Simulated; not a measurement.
Geometry relaxation, with input and output: Al2H (part 1 of 2)

System: Al2H (Cmcm, 6 atoms in the cell).
Method: DFT, PBE, plane waves, PAW, no spin polarisation.

The structure was made by swapping elements on the sites of another compound; it need not be a known phase.

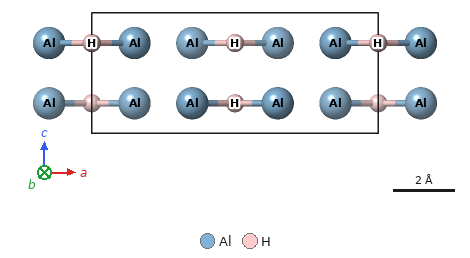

**Figure 1.** The structure as given in the input (ball-and-stick view of the cell 2 times as large as that of the calculation, set on its symmetry axes, along the b axis). Near neighbours in the crystal (not all of them lie inside the picture): Al has 1 H at 1.77 Å; H has 2 Al at 1.77 Å.

The input
```yaml
crystal:
  lattice:
    - [4.7338180907, -2.1357658612, 0.0]
    - [4.7338180907, 2.1357658612, 0.0]
    - [0.0, 0.0, 3.9823075104]
  atoms:
    - { symbol: Al, position: [0.8704118833, 0.4278797159, 0.75] }
    - { symbol: Al, position: [0.5721202841, 0.1295881167, 0.75] }
    - { symbol: Al, position: [0.4278797159, 0.8704118833, 0.25] }
    - { symbol: Al, position: [0.1295881167, 0.5721202841, 0.25] }
    - { symbol: H, position: [0.0277731751, 0.9722268249, 0.25] }
    - { symbol: H, position: [0.9722268249, 0.0277731751, 0.75] }
basis:
  ecutwfc: "450 eV"
kpoints:
  mp_grid: { grid: [10, 10, 10] }
hamiltonian:
  xc: pbe
scf:
  occupations: { method: gaussian, width: 0.1 }
output:
  forces: true
  eigenvalues: true
  stress: true
relax:
  adjacent_minimum: "off"
  f_tol: 0.01
  max_steps: 80
  cell: { stress_tol: 0.05 }
```

Launched with:
```bash
dft run input.yaml --threads 1 --pin off --max-ram 2560MiB --backend cpu --events-out ev --progress --plain --runs-dir out
```

What the program printed
```
Engine: dft, x86_64-unknown-linux-gnu
Pseudopotentials: kind: paw
Pseudopotential: Al, paw, valence charge 3, recommended cutoff 420 eV (normal), Al.paw
Pseudopotential: H, paw, valence charge 1, recommended cutoff 420 eV (normal), H.paw
Functional definition: PBE
  parameter kappa = 0.804
  parameter beta = 0.06672455060314922
  exchange = pbe_x(kappa = kappa, mu = beta*pi^2/3)
  correlation = pbe_c(beta = beta)
Crystal: 6 atoms, lattice volume = 80.525 Å³
Basis set: ecut = 450 eV, 1759 PW (Γ), exchange–correlation on 72×72×60 points (8 copies of the dense FFT grid, shifted against one another)
Bands: 13, of which v1, the nominal top of the filled ones, is band 7 counted from 1 (6 counted from 0)
Symmetry: 8 space group operations
Space group: Cmcm (ITA 63), of the structure as read, at distance tolerance 4.3e-5 Å
k-points: 186 of 1000
Non-local potential: Al, projectors of the file, l = 0: 2, l = 1: 2, l = 2: 1
Non-local potential: H, projectors of the file, l = 0: 2, l = 1: 1
PAW form: soft (Blöchl's): semilocal exchange-correlation on the pseudo side does not see the compensation charge
PAW one-centre angular grid: Al, 110 points (default); XC on 64 Gauss nodes
PAW one-centre angular grid: H, 110 points (default); XC on 64 Gauss nodes
Initial density: superposition of atomic densities (neutral atoms: chi_scale 0, normalization atom), corrected by the library's trained network
Initial wavefunctions: pseudopotential atomic-orbital guess
Functional: x = pbe(κ = 0.804, μ = 0.2195149727645171), c = pbe(β = 0.06672455060314922)
SCF iter   1: F=—  HF=-2180.207505 eV  |F-HF|=—  |Δ(HF+E_count)|=         —  Δρ=2.31e-3  dr2=5.14e-3  ethr=1.77e-3  ⟨swp⟩=7.1  Hψ=17985  notcnv=0  defer=4
preconditioner: auto → none  [metal: Δε(μ)=0.019 eV  Ē_g=7.635 eV  σ=0.100 eV  W_gap=0.11  n_scr=8 (ndim 8)  ℏωp=15.5 eV  f_vac=0.000  D(μ)=1.76/eV (n_scr^D=8)  sad-step TF]
SCF iter   2: F=—  HF=-2180.207530 eV  |F-HF|=—  |Δ(HF+E_count)|=   2.50e-5  Δρ=1.34e-3  dr2=1.83e-3  ethr=3.67e-5  ⟨swp⟩=1.1  Hψ=3996  notcnv=0  defer=6
SCF iter   3: F=—  HF=-2180.207412 eV  |F-HF|=—  |Δ(HF+E_count)|=   1.19e-4  Δρ=1.67e-4  dr2=9.18e-5  ethr=1.31e-5  ⟨swp⟩=2.0  Hψ=3460  notcnv=0  defer=6
SCF iter   4: F=—  HF=-2180.207429 eV  |F-HF|=—  |Δ(HF+E_count)|=   1.77e-5  Δρ=8.44e-5  dr2=9.40e-6  ethr=6.55e-7  ⟨swp⟩=2.0  Hψ=3196  notcnv=0  defer=6
SCF iter   5: F=—  HF=-2180.207428 eV  |F-HF|=—  |Δ(HF+E_count)|=   1.31e-6  Δρ=2.36e-5  dr2=8.61e-7  ethr=6.71e-8  ⟨swp⟩=2.0  Hψ=3186  notcnv=0  defer=6
SCF iter   6: F=-2180.207428 eV  HF=-2180.207428 eV  |F-HF|=3.09e-8  |Δ(HF+E_count)|=   1.22e-7  Δρ=5.03e-6  dr2=4.75e-8  ethr=7.14e-10  ⟨swp⟩=7.5  Hψ=11636  notcnv=0
SCF 1 converged in 6 iterations: F = -2180.207428 eV  dr2 = 4.75e-8
  greatest PAW one-centre occupation: 0.447 electrons in one spin orbital (limit 2), on the Al atom at site 3 (counted from 0), in its partial waves of l = 0
relax step   1: F+E_penalty+E_count = -2180.20742786 eV  Δ(F+E_penalty+E_count) = +0.000e0 eV  max|allowed force component| = 8.808e-2 eV/Å  Δτ_max = 0.0000 Å  P = +0.098 GPa  Ω = 80.525 Å³  (6 SCF iters, dr2 threshold 1.00e-7 eV, accepted)
Crystal: 6 atoms, lattice volume = 81.674 Å³
Basis set: ecut = 450 eV, 1761 PW (Γ), exchange–correlation on 72×72×60 points (8 copies of the dense FFT grid, shifted against one another)
Initial density: handed on by an earlier stage of this run
Initial wavefunctions: those handed on with the density
iter 1 solved again at ethr=3.98e-5 eV; its pass at ethr=3.10e-3 eV (dr2=5.58e-3 eV) is discarded
SCF iter   1: F=—  HF=-2180.227955 eV  |F-HF|=—  |Δ(HF+E_count)|=         —  Δρ=2.80e-3  dr2=5.57e-3  ethr=3.98e-5  ⟨swp⟩=1.0  Hψ=19351  notcnv=0
preconditioner: auto → Kerker (q_TF=auto, 2.033 Å⁻¹)  [metal: Δε(μ)=0.032 eV  Ē_g=7.593 eV  σ=0.100 eV  W_gap=0.17  n_scr=12 (ndim 8)  ℏωp=15.4 eV  f_vac=0.000  D(μ)=1.46/eV (n_scr^D=8)]
SCF iter   2: F=—  HF=-2180.227519 eV  |F-HF|=—  |Δ(HF+E_count)|=   4.35e-4  Δρ=1.63e-3  dr2=1.93e-3  ethr=3.98e-5  ⟨swp⟩=1.0  Hψ=2418  notcnv=0
SCF iter   3: F=—  HF=-2180.227362 eV  |F-HF|=—  |Δ(HF+E_count)|=   1.58e-4  Δρ=1.35e-4  dr2=1.20e-5  ethr=1.38e-5  ⟨swp⟩=2.0  Hψ=3616  notcnv=0
SCF iter   4: F=—  HF=-2180.227321 eV  |F-HF|=—  |Δ(HF+E_count)|=   4.05e-5  Δρ=1.96e-5  dr2=3.22e-7  ethr=4.29e-9  ⟨swp⟩=6.4  Hψ=13812  notcnv=0
SCF iter   5: F=-2180.227321 eV  HF=-2180.227321 eV  |F-HF|=1.13e-9  |Δ(HF+E_count)|=   1.38e-7  Δρ=3.62e-6  dr2=1.52e-8  ethr=2.30e-9  ⟨swp⟩=1.3  Hψ=6899  notcnv=0
SCF 2 converged in 5 iterations: F = -2180.227321 eV  dr2 = 1.52e-8
  greatest PAW one-centre occupation: 0.445 electrons in one spin orbital (limit 2), on the Al atom at site 3 (counted from 0), in its partial waves of l = 0
relax step   2: F+E_penalty+E_count = -2180.22732126 eV  Δ(F+E_penalty+E_count) = -1.989e-2 eV  max|allowed force component| = 5.425e-2 eV/Å  Δτ_max = 0.0338 Å  P = -0.382 GPa  Ω = 81.674 Å³  energy of the carried Pulay correction = -2.786e-4 eV  (5 SCF iters, dr2 threshold 6.00e-7 eV, accepted)
Crystal: 6 atoms, lattice volume = 81.334 Å³
Basis set: ecut = 450 eV, 1757 PW (Γ), exchange–correlation on 72×72×60 points (8 copies of the dense FFT grid, shifted against one another)
iter 1 solved again at ethr=1.91e-6 eV; its pass at ethr=3.10e-3 eV (dr2=2.68e-4 eV) is discarded
SCF iter   1: F=—  HF=-2180.232241 eV  |F-HF|=—  |Δ(HF+E_count)|=         —  Δρ=5.10e-4  dr2=2.83e-4  ethr=1.91e-6  ⟨swp⟩=2.2  Hψ=18179  notcnv=0
preconditioner: auto → none  [metal: Δε(μ)=0.021 eV  Ē_g=7.609 eV  σ=0.100 eV  W_gap=0.11  n_scr=8 (ndim 8)  ℏωp=15.4 eV  f_vac=0.000  D(μ)=1.49/eV (n_scr^D=8)]
SCF iter   2: F=—  HF=-2180.232184 eV  |F-HF|=—  |Δ(HF+E_count)|=   5.68e-5  Δρ=2.38e-4  dr2=3.79e-5  ethr=1.91e-6  ⟨swp⟩=2.1  Hψ=3534  notcnv=0
SCF iter   3: F=—  HF=-2180.232188 eV  |F-HF|=—  |Δ(HF+E_count)|=   3.61e-6  Δρ=8.69e-5  dr2=6.80e-6  ethr=2.71e-7  ⟨swp⟩=1.8  Hψ=3103  notcnv=0
SCF iter   4: F=-2180.232188 eV  HF=-2180.232188 eV  |F-HF|=2.29e-7  |Δ(HF+E_count)|=   2.71e-7  Δρ=1.86e-5  dr2=4.23e-7  ethr=4.29e-9  ⟨swp⟩=3.2  Hψ=9252  notcnv=0
SCF 3 converged in 4 iterations: F = -2180.232188 eV  dr2 = 4.23e-7
relax step   3: F+E_penalty+E_count = -2180.23218761 eV  Δ(F+E_penalty+E_count) = -4.866e-3 eV  max|allowed force component| = 4.230e-2 eV/Å  Δτ_max = 0.0044 Å  P = -0.182 GPa  Ω = 81.334 Å³  energy of the carried Pulay correction = -1.965e-4 eV  (4 SCF iters, dr2 threshold 6.00e-7 eV, accepted)
Crystal: 6 atoms, lattice volume = 81.330 Å³
Basis set: ecut = 450 eV, 1777 PW (Γ), exchange–correlation on 72×72×60 points (8 copies of the dense FFT grid, shifted against one another)
iter 1 solved again at ethr=2.48e-5 eV; its pass at ethr=3.10e-3 eV (dr2=3.47e-3 eV) is discarded
SCF iter   1: F=—  HF=-2180.236051 eV  |F-HF|=—  |Δ(HF+E_count)|=         —  Δρ=1.64e-3  dr2=3.48e-3  ethr=2.48e-5  ⟨swp⟩=1.0  Hψ=18391  notcnv=0
preconditioner: auto → none  [metal: Δε(μ)=0.011 eV  Ē_g=7.616 eV  σ=0.100 eV  W_gap=0.06  n_scr=8 (ndim 8)  ℏωp=15.4 eV  f_vac=0.000  D(μ)=1.14/eV (n_scr^D=4)]
SCF iter   2: F=—  HF=-2180.235060 eV  |F-HF|=—  |Δ(HF+E_count)|=   9.91e-4  Δρ=5.71e-4  dr2=2.10e-4  ethr=2.48e-5  ⟨swp⟩=2.4  Hψ=3639  notcnv=0
SCF iter   3: F=—  HF=-2180.234998 eV  |F-HF|=—  |Δ(HF+E_count)|=   6.20e-5  Δρ=2.48e-4  dr2=3.64e-5  ethr=1.50e-6  ⟨swp⟩=1.0  Hψ=2456  notcnv=0
SCF iter   4: F=—  HF=-2180.235000 eV  |F-HF|=—  |Δ(HF+E_count)|=   2.65e-6  Δρ=5.07e-5  dr2=4.41e-6  ethr=2.60e-7  ⟨swp⟩=2.0  Hψ=3472  notcnv=0
SCF iter   5: F=-2180.234999 eV  HF=-2180.234999 eV  |F-HF|=1.38e-8  |Δ(HF+E_count)|=   1.15e-6  Δρ=1.17e-5  dr2=1.15e-7  ethr=2.81e-9  ⟨swp⟩=3.3  Hψ=9408  notcnv=0
SCF 4 converged in 5 iterations: F = -2180.234999 eV  dr2 = 1.15e-7
relax step   4: F+E_penalty+E_count = -2180.23499912 eV  Δ(F+E_penalty+E_count) = -2.812e-3 eV  max|allowed force component| = 5.535e-2 eV/Å  Δτ_max = 0.0245 Å  P = +0.099 GPa  Ω = 81.330 Å³  energy of the carried Pulay correction = -1.956e-4 eV  (5 SCF iters, dr2 threshold 3.94e-7 eV, accepted)
Crystal: 6 atoms, lattice volume = 81.429 Å³
Basis set: ecut = 450 eV, 1781 PW (Γ), exchange–correlation on 72×72×60 points (8 copies of the dense FFT grid, shifted against one another)
iter 1 solved again at ethr=1.81e-6 eV; its pass at ethr=3.10e-3 eV (dr2=2.53e-4 eV) is discarded
SCF iter   1: F=—  HF=-2180.235738 eV  |F-HF|=—  |Δ(HF+E_count)|=         —  Δρ=3.38e-4  dr2=2.73e-4  ethr=1.81e-6  ⟨swp⟩=2.3  Hψ=17211  notcnv=0
preconditioner: auto → none  [metal: Δε(μ)=0.007 eV  Ē_g=7.614 eV  σ=0.100 eV  W_gap=0.04  n_scr=8 (ndim 8)  ℏωp=15.4 eV  f_vac=0.000  D(μ)=1.15/eV (n_scr^D=4)]
SCF iter   2: F=—  HF=-2180.235661 eV  |F-HF|=—  |Δ(HF+E_count)|=   7.65e-5  Δρ=1.02e-4  dr2=2.01e-5  ethr=1.81e-6  ⟨swp⟩=2.2  Hψ=3328  notcnv=0
SCF iter   3: F=—  HF=-2180.235621 eV  |F-HF|=—  |Δ(HF+E_count)|=   3.97e-5  Δρ=5.82e-5  dr2=1.89e-6  ethr=1.43e-7  ⟨swp⟩=2.5  Hψ=3451  notcnv=0
SCF iter   4: F=-2180.235621 eV  HF=-2180.235622 eV  |F-HF|=1.10e-7  |Δ(HF+E_count)|=   7.05e-8  Δρ=1.16e-5  dr2=1.85e-7  ethr=1.37e-9  ⟨swp⟩=5.1  Hψ=11949  notcnv=0
SCF 5 converged in 4 iterations: F = -2180.235621 eV  dr2 = 1.85e-7
relax step   5: F+E_penalty+E_count = -2180.23562142 eV  Δ(F+E_penalty+E_count) = -6.223e-4 eV  max|allowed force component| = 6.665e-3 eV/Å  Δτ_max = 0.0054 Å  P = +0.007 GPa  Ω = 81.429 Å³  energy of the carried Pulay correction = -2.196e-4 eV  (4 SCF iters, dr2 threshold 1.91e-7 eV, accepted)
Initial wavefunctions: pseudopotential atomic-orbital guess (no wavefunctions were taken with the density)
iter 1 solved again at ethr=8.55e-8 eV; its pass at ethr=3.10e-3 eV (dr2=1.20e-5 eV) is discarded
SCF iter   1: F=—  HF=-2180.236022 eV  |F-HF|=—  |Δ(HF+E_count)|=         —  Δρ=7.80e-5  dr2=3.43e-7  ethr=8.55e-8  ⟨swp⟩=2.9  Hψ=23903  notcnv=0
preconditioner: auto → none  [metal: Δε(μ)=0.010 eV  Ē_g=7.613 eV  σ=0.100 eV  W_gap=0.05  n_scr=8 (ndim 8)  ℏωp=15.4 eV  f_vac=0.000  D(μ)=1.14/eV (n_scr^D=4)]
SCF iter   2: F=—  HF=-2180.236007 eV  |F-HF|=—  |Δ(HF+E_count)|=   1.58e-5  Δρ=3.95e-5  dr2=6.27e-8  ethr=2.45e-9  ⟨swp⟩=2.0  Hψ=3719  notcnv=0
SCF iter   3: F=—  HF=-2180.236013 eV  |F-HF|=—  |Δ(HF+E_count)|=   6.01e-6  Δρ=1.08e-5  dr2=6.96e-9  ethr=4.48e-10  ⟨swp⟩=2.3  Hψ=3416  notcnv=0
SCF iter   4: F=—  HF=-2180.236013 eV  |F-HF|=—  |Δ(HF+E_count)|=   4.73e-7  Δρ=3.43e-7  dr2=1.35e-10  ethr=4.97e-11  ⟨swp⟩=2.0  Hψ=3651  notcnv=0
SCF iter   5: F=-2180.236013 eV  HF=-2180.236013 eV  |F-HF|=6.96e-11  |Δ(HF+E_count)|=  1.23e-11  Δρ=1.91e-7  dr2=8.71e-12  ethr=1.00e-12  ⟨swp⟩=4.3  Hψ=7731  notcnv=0
SCF 6 converged in 5 iterations: F = -2180.236013 eV  dr2 = 8.71e-12
relax step   6: F+E_penalty+E_count = -2180.23601300 eV  Δ(F+E_penalty+E_count) = -3.916e-4 eV  max|allowed force component| = 6.709e-3 eV/Å  Δτ_max = 0.0000 Å  P = +0.013 GPa  Ω = 81.429 Å³  stress off target by 6.04e-2 GPa  SCF on the basis re-selected at this cell (its energy is not comparable with the rows above)  (5 SCF iters)
basis re-selected at this cell: Δ(F+E_penalty+E_count) = -3.916e-4 eV, ΔP = +0.007 GPa vs the last step (what re-selecting the basis moved, of the pressure what is left beyond the Pulay correction that the steps carried, after the strain that the cell walked since its last selection, with what the two solves' SCF thresholds leave and, on support functions, any second-order correction that the steps lacked; it is no measure of the basis error at this ecutwfc). This SCF's stress stands 6.04e-2 GPa from its target on what of the cell is left free (relax.cell.stress_tol is 5.00e-2 GPa) and its largest allowed force component is 6.71e-3 eV/Å (relax.f_tol is 1.00e-2 eV/Å): not within both, so this SCF does not close the relaxation
Crystal: 6 atoms, lattice volume = 81.479 Å³
iter 1 solved again at ethr=1.16e-7 eV; its pass at ethr=3.10e-3 eV (dr2=1.63e-5 eV) is discarded
SCF iter   1: F=—  HF=-2180.236067 eV  |F-HF|=—  |Δ(HF+E_count)|=         —  Δρ=1.68e-4  dr2=1.72e-5  ethr=1.16e-7  ⟨swp⟩=2.3  Hψ=17059  notcnv=0
preconditioner: auto → none  [metal: Δε(μ)=0.011 eV  Ē_g=7.612 eV  σ=0.100 eV  W_gap=0.06  n_scr=8 (ndim 8)  ℏωp=15.4 eV  f_vac=0.000  D(μ)=1.14/eV (n_scr^D=4)]
SCF iter   2: F=—  HF=-2180.236027 eV  |F-HF|=—  |Δ(HF+E_count)|=   3.95e-5  Δρ=7.10e-5  dr2=2.32e-6  ethr=1.16e-7  ⟨swp⟩=2.0  Hψ=3573  notcnv=0
SCF iter   3: F=—  HF=-2180.236027 eV  |F-HF|=—  |Δ(HF+E_count)|=   1.94e-7  Δρ=1.83e-5  dr2=2.68e-7  ethr=1.65e-8  ⟨swp⟩=2.0  Hψ=3661  notcnv=0
SCF iter   4: F=—  HF=-2180.236027 eV  |F-HF|=—  |Δ(HF+E_count)|=   3.17e-8  Δρ=4.45e-6  dr2=1.25e-8  ethr=1.91e-9  ⟨swp⟩=2.5  Hψ=3453  notcnv=0
SCF iter   5: F=-2180.236027 eV  HF=-2180.236027 eV  |F-HF|=3.14e-11  |Δ(HF+E_count)|=   1.08e-9  Δρ=1.28e-6  dr2=1.11e-9  ethr=6.52e-11  ⟨swp⟩=4.0  Hψ=6809  notcnv=0
SCF 7 converged in 5 iterations: F = -2180.236027 eV  dr2 = 1.11e-9
  greatest PAW one-centre occupation: 0.445 electrons in one spin orbital (limit 2), on the Al atom at site 2 (counted from 0), in its partial waves of l = 0
relax step   7: F+E_penalty+E_count = -2180.23602678 eV  Δ(F+E_penalty+E_count) = -1.378e-5 eV  max|allowed force component| = 1.100e-3 eV/Å  Δτ_max = 0.0026 Å  P = +0.008 GPa  Ω = 81.479 Å³  energy of the carried Pulay correction = -1.263e-5 eV  (5 SCF iters, dr2 threshold 9.12e-9 eV, accepted)
iter 1 solved again at ethr=8.09e-8 eV; its pass at ethr=3.10e-3 eV (dr2=1.13e-5 eV) is discarded
SCF iter   1: F=—  HF=-2180.236074 eV  |F-HF|=—  |Δ(HF+E_count)|=         —  Δρ=1.48e-5  dr2=6.16e-9  ethr=8.09e-8  ⟨swp⟩=2.9  Hψ=23940  notcnv=0
SCF iter   2: F=—  HF=-2180.236038 eV  |F-HF|=—  |Δ(HF+E_count)|=   3.57e-5  Δρ=7.45e-6  dr2=2.65e-9  ethr=4.40e-11  ⟨swp⟩=2.6  Hψ=4233  notcnv=0
SCF iter   3: F=—  HF=-2180.236039 eV  |F-HF|=—  |Δ(HF+E_count)|=   1.39e-7  Δρ=4.05e-6  dr2=4.50e-10  ethr=1.90e-11  ⟨swp⟩=2.0  Hψ=3277  notcnv=0
SCF iter   4: F=-2180.236039 eV  HF=-2180.236039 eV  |F-HF|=1.26e-9  |Δ(HF+E_count)|=   5.77e-8  Δρ=6.04e-7  dr2=2.30e-11  ethr=1.00e-12  ⟨swp⟩=2.7  Hψ=9032  notcnv=0
SCF 8 converged in 4 iterations: F = -2180.236039 eV  dr2 = 2.30e-11
relax step   8: F+E_penalty+E_count = -2180.23603868 eV  Δ(F+E_penalty+E_count) = -1.190e-5 eV  max|allowed force component| = 1.110e-3 eV/Å  Δτ_max = 0.0000 Å  P = +0.008 GPa  Ω = 81.479 Å³  stress off target by 1.13e-2 GPa  SCF on the basis re-selected at this cell (its energy is not comparable with the rows above)  (4 SCF iters)
```

The run behind this (6 atoms in its input) needed 50 s (wall time) on one thread of Intel Xeon 6975P-C (Granite Rapids), with a peak memory of 0.55 GiB. The host was shared, so the time is rough. The program was a development build.
